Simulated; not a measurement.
# From PBE to G0W0: LaBi (honeycomb monolayer), part 2 of 2

How far does one-shot GW move the PBE gap of LaBi (honeycomb monolayer)?

PBE, then G0W0 on it, plane waves, PAW. Known limits of the many-body steps: not at the basis limit; f levels unsure; coarse mesh for a sheet; no spin-orbit coupling.

So far. Step 3 (Bands along the symmetry lines): The gap is indirect, with the least direct gap 0.14 eV higher.

## Step 4: The quasiparticle correction

Now the one-shot GW correction: screening in the RPA, then the self-energy of the levels asked for.

This step: G0W0 on PBE, plane waves, PAW.

Contents of input.yaml:

```yaml
crystal:
  lattice:
    - [5.4052815204, 0.0, 0.0]
    - [-2.7026407602, 4.6811111113, 0.0]
    - [0.0, 0.0, 23.2]
  atoms:
    - { symbol: La, position: [0.3333333333, 0.6666666667, 0.4995783289] }
    - { symbol: Bi, position: [0.6666666667, 0.3333333333, 0.5004216711] }
  periodic: [true, true, false]
kpoints:
  mp_grid: { grid: [3, 3, 1] }
hamiltonian:
  xc: pbe
scf:
  occupations: { method: fixed }
  convergence: { dr2_threshold: 1.0e-10 }
gw:
  n_empty_bands: 780
  ecut_chi: 70.0
  qp_bands: [v2, c2]
  qp_kpoints: band_edges
  screening: { model: contour_deformation }
```

Command:

```console
$ dft run input.yaml --threads 4 --pin off --max-ram 13824MiB --backend cpu --events-out ev --progress --plain --runs-dir out
```

Numbers of over 12 decimals in the logs are rounded to 6 here.

Output:

```text
[...]
Crystal: 2 atoms, lattice volume = 587.023 Å³
Basis set: ecut = 420 eV, 11447 PW (Γ)
Bands: 17, of which v1, the nominal top of the filled ones, is band 13 counted from 1 (12 counted from 0)
Symmetry: 6 space group operations
[...]
k-points: 3 of 9 (time reversal used)
[...]
SCF iter   1: F=—  HF=-18646.608310 eV  |F-HF|=—  |Δ(HF+E_count)|=         —  Δρ=1.25e-3  dr2=1.65e-2  ethr=1.77e-3  ⟨swp⟩=6.3  Hψ=258  notcnv=0  defer=4
[...]
SCF iter  10: F=-18646.610167 eV  HF=-18646.610167 eV  |F-HF|=6.18e-11  |Δ(HF+E_count)|=  7.24e-10  Δρ=6.46e-8  dr2=2.87e-11  ethr=1.00e-12  ⟨swp⟩=10.7  Hψ=296  notcnv=0
SCF 1 converged in 10 iterations: F = -18646.610167 eV  dr2 = 2.87e-11
[...]
G₀W₀ screening: q 1/3
[... further progress lines ...]
[...]
SCF converged after 10 iterations
Free energy (F): -18646.610167 eV
[...]
Internal energy: -18646.610167 eV  (E = F + TS)
E sigma→0 (E₀):  -18646.610167 eV
Fermi energy:    -4.022483 eV
[...]
--- Band table (eV) ---
  k-point 0: bands = [... 9 lower, -13.1875, -4.9737, -4.9737, -4.1501, -2.7383, -2.3093, -2.3093, -2.3022]
  k-point 1: bands = [... 9 lower, -12.9138, -5.1930, -4.3878, -4.3180, -2.3639, -2.3492, -2.3270, -2.3041]
  k-point 2: bands = [... 9 lower, -12.7728, -5.0062, -4.4441, -4.0225, -2.4400, -2.4205, -2.3427, -2.3244]
--- G₀W₀: contour deformation, 7 samples at zero and on the imaginary axis and 1 off it, 9 q-points, 780 empty bands' worth ---
  eigenvalues of the whole cell's RPA ε∞ on this k-mesh (on a slab, of 1 + 4πα/V) = 1.1556, 2.4349, 2.4349; static W/v taken at q = 0 is 0.603054
  gw.qp_kpoints: band_edges: 3 of 3 stored k-points solved, in 1 pass; an edge of the gap read off the rows below is read off those points alone
  `?` marks the rows in doubt; gw_qp.tsv's column doubts and the gw_qp event give each row's grounds
    ik  band        ε_KS         Σx   Σc(E_QP)       V_xc       Z   E_QP_lin       E_QP  E_QP is
     0    12     -4.9737   -14.2554     1.3120   -12.3090  0.6676    -5.6402    -5.6081  root
     0    13     -4.1501   -11.6361     0.6972   -10.2487  0.7066    -4.8639    -4.8402  root
     0    14     -2.7383    -5.3828    -4.0298   -10.1633  0.6966    -1.9491    -1.9875  root
     0    15     -2.3093   -20.0694   -12.0727   -33.9252  0.4914     0.4630    -0.5261  root ?
     1    12     -4.3878   -11.8534     0.6950   -10.4592  0.6934    -5.1135    -5.0869  root
     1    13     -4.3180   -14.6703     0.7870   -13.3369  0.6909    -4.8793    -4.8644  root
     1    14     -2.3639   -11.7251    -7.2356   -20.3981  0.5902    -0.5880    -0.9264  root ?
     1    15     -2.3492   -19.5998   -11.6714   -33.0567  0.4988     0.3853    -0.5638  root ?
     2    12     -4.4441   -12.1120     0.7033   -10.7188  0.6886    -5.1606    -5.1339  root
     2    13     -4.0225   -13.5748     0.8830   -12.0239  0.7085    -4.7120    -4.6905  root
     2    14     -2.4400    -7.8531    -3.9457   -12.5263  0.6766    -1.6773    -1.7125  root
     2    15     -2.4205    -7.9805    -4.1225   -12.8760  0.6706    -1.6049    -1.6475  root
```

Run time: 5 min. Hardware: 4 threads of Arm Neoverse V1, shared host; peak memory 8.5 GiB; 19 min of CPU time.

This step gave:

```
bands summed                                 : 793
plane waves in the screening matrix          : 799
q-points in the mesh                         : 9
G0W0 gap on the mesh                         : 2.703 eV
k of the valence top                         : 0.3333, 0.3333, 0
k of the conduction bottom                   : 0, 0, 0
starting gap on the mesh                     : 1.284 eV
Z at the valence top                         : 0.7085
Z at the conduction bottom                   : 0.6966
least direct G0W0 gap on the computed points : 2.853 eV
```

The gap on the mesh goes from 1.28 eV to 2.70 eV, a correction of +1.42 eV. Between the two edge states, bare exchange in place of the xc potential would open the gap by 6.33 eV, and correlation takes back 4.91 eV.

Limits: finite bands, cutoff and mesh; f levels unsure; coarse mesh for a sheet; no spin-orbit coupling. v1 is the top filled band, c1 the lowest empty one. The levels before and after the correction (eV, zero at the valence-band top of each column):

|  | conduction bottom | valence top |
| --- | --- | --- |
| Kohn-Sham | 1.28 | 0.00 |
| G0W0 | 2.70 | 0.00 |

```csv
,level,occupation,energy (eV)
Kohn-Sham,Γ v2,2,-0.951
Kohn-Sham,Γ v1,2,-0.128
Kohn-Sham,Γ c1,0,1.284
Kohn-Sham,Γ c2,0,1.713
Kohn-Sham,(0.333 0.333 0) v2,2,-0.422
Kohn-Sham,(0.333 0.333 0) v1,2,0.000
Kohn-Sham,(0.333 0.333 0) c1,0,1.583
Kohn-Sham,(0.333 0.333 0) c2,0,1.602
G0W0,Γ v2,2,-0.918
G0W0,Γ v1,2,-0.150
G0W0,Γ c1,0,2.703
G0W0,Γ c2,0,4.164
G0W0,(0.333 0.333 0) v2,2,-0.443
G0W0,(0.333 0.333 0) v1,2,0.000
G0W0,(0.333 0.333 0) c1,0,2.978
G0W0,(0.333 0.333 0) c2,0,3.043
```

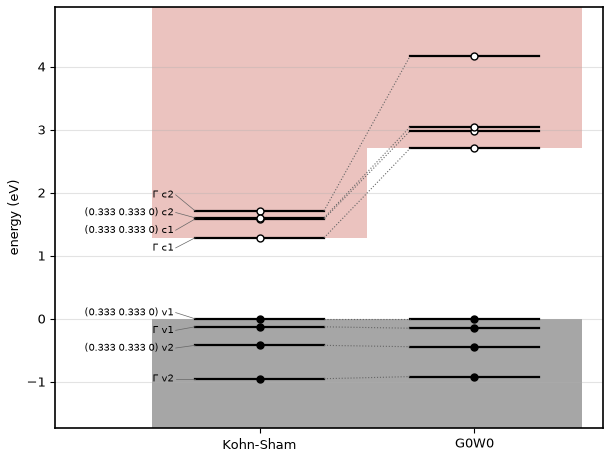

Levels before and after the correction. Shaded: valence and conduction bands. Filled marks are occupied levels, open marks empty ones.

The parts of the quasiparticle energy at the two band edges (eV; QP = start + Σx + Σc − Vxc):

```
 run               edge  start      Σx     Σc     Vxc     Z     QP
G0W0        valence top  -4.02  -13.57   0.88  -12.02  0.71  -4.69
G0W0  conduction bottom  -2.74   -5.38  -4.03  -10.16  0.70  -1.99
```

The mesh misses an edge: the PBE gap is 1.28 eV on it and 1.27 eV over path and its own mesh together. Taking the shift of +1.42 eV as rigid gives 2.69 eV for the zone.

## Step 5: Spin-orbit coupling

The many-body steps leave out spin-orbit coupling, so its effect is taken from a two-component run, with twice the bands.

This step: DFT, PBE with spin-orbit coupling, plane waves, PAW.

input.yaml, the sections that differ from step 4:

```yaml
kpoints:
  mp_grid: { grid: [6, 6, 1] }
  band_path:
    path:
      - [0, 0, 0]
      - [0.5, 0, 0]
      - [0.3333333333333, 0.3333333333333, 0]
      - [0, 0, 0]
    npoints: 10
scf:
  occupations: { method: fermi_dirac, width: 0.02 }
  n_extra_bands: 8
magnetization:
  noncollinear: true
  spin_orbit: true
output:
  eigenvalues: true
  forces: true
  stress: true
# crystal, hamiltonian: as in step 4
# gw: removed
```

Output:

```text
[...]
non-collinear run that drives no moment, with spin-orbit: no starting moment large enough to seed its density (crystal.atoms[].spin), no starting occupations that ask for one, no magnetisation constraint and no magnetic field, so the semilocal B_xc is pinned to zero
Crystal: 2 atoms, lattice volume = 587.023 Å³
Basis set: ecut = 420 eV, 11447 PW (Γ), exchange–correlation on 80×80×320 points (8 copies of the dense FFT grid, shifted against one another)
Bands: 34, of which v1, the nominal top of the filled ones, is band 26 counted from 1 (25 counted from 0)
Symmetry: 6 space group operations + 6 with time reversal
[...]
k-points: 7 of 36 (time reversal used)
Projection manifold: j_resolved (fully-relativistic pseudo-atomic orbitals)
[...]
SCF iter   1: F=—  HF=-18694.663663 eV  |F-HF|=—  |Δ(HF+E_count)|=         —  Δρ=1.20e-2  dr2=2.83e0  dr2_m=0.00e0 (ungated)  ethr=3.10e-3  |M|=0.00e0 ∫|m|=0.00e0 μB  |m|>n=0.0e0 m-floor=0.0e0 τ_xc=0.0e0  β_m=0.30  ⟨swp⟩=10.9  Hψ=1666  notcnv=0
[...]
spin=Noncollinear: Resta preconditioning applied to the charge; magnetization (m_x, m_y, m_z) channels mix plain (no charge-response kernel on spin).
SCF iter   2: F=—  HF=-18694.088740 eV  |F-HF|=—  |Δ(HF+E_count)|=   5.75e-1  Δρ=7.71e-3  dr2=1.14e0  dr2_m=0.00e0 (ungated)  ethr=3.10e-3  |M|=0.00e0 ∫|m|=0.00e0 μB  |m|>n=0.0e0 m-floor=0.0e0 τ_xc=0.0e0  β_m=0.53  ⟨swp⟩=5.1  Hψ=554  notcnv=0  defer=3
[...]
SCF iter  10: F=-18693.759552 eV  HF=-18693.759552 eV  |F-HF|=5.65e-9  |Δ(HF+E_count)|=   1.49e-7  Δρ=1.02e-6  dr2=1.51e-8  dr2_m=0.00e0 (ungated)  ethr=3.85e-10  |M|=0.00e0 ∫|m|=0.00e0 μB  |m|>n=0.0e0 m-floor=0.0e0 τ_xc=0.0e0  ⟨swp⟩=36.1  Hψ=2297  notcnv=0
SCF 1 converged in 10 iterations: F = -18693.759552 eV  dr2 = 1.51e-8
[...]
SCF converged after 10 iterations
Magnetization: |M| = 0.0000 μB,  M = (+0.0000, +0.0000, +0.0000) μB
Absolute magnetization: 0.0000 μB (∫|m|)
  site 0: m = (+0.0000, +0.0000, +0.0000) μB, |m| = 0.0000 μB  (R = 1.29 Å)
  site 1: m = (+0.0000, +0.0000, +0.0000) μB, |m| = 0.0000 μB  (R = 1.29 Å)
Free energy (F): -18693.759552 eV
[...]
Internal energy: -18693.759552 eV  (E = F + TS)
E sigma→0 (E₀):  -18693.759552 eV
Fermi energy:    -3.230025 eV
[...]
--- Forces (eV/Å), atoms counted from 1 ---
  atom   1  La     0.00000000     0.00000000     0.00114783
  atom   2  Bi     0.00000000     0.00000000    -0.00115072
  max |Σ_I F_I| component: 2.89e-6 eV/Å
--- 2D stress c σ (N/m, compression-positive) ---
       -0.051240       0.000000       0.000000
        0.000000      -0.051240       0.000000
        0.000000       0.000000       0.000000
  P = ½ c Tr σ = -0.0512 N/m
--- Band table (eV; the first three rows and the last of 7) ---
  k-point 0: bands = [... 22 lower, -4.6201, -4.6201, -3.9841, -3.9841, -2.7279, -2.7279, -2.3736, -2.3736, ... 4 higher]
  k-point 1: bands = [... 22 lower, -4.5931, -4.5910, -4.0559, -4.0522, -2.5810, -2.5794, -2.3897, -2.3895, ... 4 higher]
  k-point 2: bands = [... 22 lower, -4.4517, -4.4460, -4.0108, -4.0104, -2.4071, -2.4058, -2.3713, -2.3701, ... 4 higher]
  k-point 6: bands = [... 22 lower, -4.6094, -4.2375, -3.8995, -3.7351, -2.4760, -2.4473, -2.4099, -2.4065, ... 4 higher]
```

It took 40 s on 4 threads; peak memory 2.2 GiB; 2.6 min of CPU time.

This step gave:

- filled bands: 26
- gap: 1.007 eV
- valence top at: K
- conduction bottom at: Γ
- least direct gap: 1.256 eV
- cell height: 23.2 Å
- thickness between outer atoms: 0.01957 Å
- ionisation potential (top face): 3.762 eV
- electron affinity (top face): 2.755 eV

The gap stands −0.26 eV against PBE, and the valence top moves to (0.333, 0.333, 0.000).

With spin-orbit coupling the PBE gap goes from 1.267 eV to 1.007 eV, a change of −0.260 eV, read at the same corners and edge points and on the mesh. Added to the G0W0 gap, 2.685 eV (2.703 eV on the mesh, less 0.017 eV for edges off it), it gives 2.426 eV.

## Step 6: Summary of results

```yaml
pbe_gap: 1.27 eV, indirect
g0w0_gap_on_the_mesh: 2.70 eV, from k = (0.333, 0.333, 0.000) to k = Γ
g0w0_gap_over_the_zone_rigid_shift: 2.69 eV
with_the_spin_orbit_change: 2.43 eV
gw_settings: 3×3×1 mesh, 780 empty bands, screening to 70 eV
known_limits: not at the basis limit; f levels unsure; coarse mesh for a sheet
```

**Reading.** The correction moves the gap on the mesh from 1.28 eV to 2.70 eV (+1.42 eV): the valence edge shifts by −0.67 eV and the conduction edge by +0.75 eV on the run's own scale; in a sheet such absolute shifts are far from their band limit. Z is 0.71 and 0.70 at the edges. The GW step took 5 min, about 58 times the 5.2 s of the PBE step. The run is at finite bands, cutoff and mesh; with a second rung (793 bands and 70 eV gave 2.70 eV, 1447 bands and 105 eV 2.75 eV), a line in one over the bands estimates the limit at 2.81 eV on this mesh. The coupling also moves a band edge to another k point, so its change of the gap does not carry over to G0W0 exactly. Empty 4f levels lie among the conduction bands. Their place in the start is unsure; it enters the screening, and the edge itself where they lie low. The mesh in the plane is coarse for a sheet; gap and any exciton binding can still move on denser ones.

[Paths, hosts, dates, memory and timing lines, banners, echoed tables and standing remarks are left out of the program output.]

[Logs are printed without paths, hosts, clocks, repeated set-up lines and the standing remarks that a program may print on its own settings, such as how far it seeks lower states.]

[Runs of the session that timed out or met a known fault of the program may be left out.]

[Cells called generated may have been cut or substituted from an entry of the Crystallography Open Database or the Materials Project.]

[Hosts, paths, dates, database ids (printed as entryN), source tags and the programs' standing remarks are cut or masked in the printed files.]
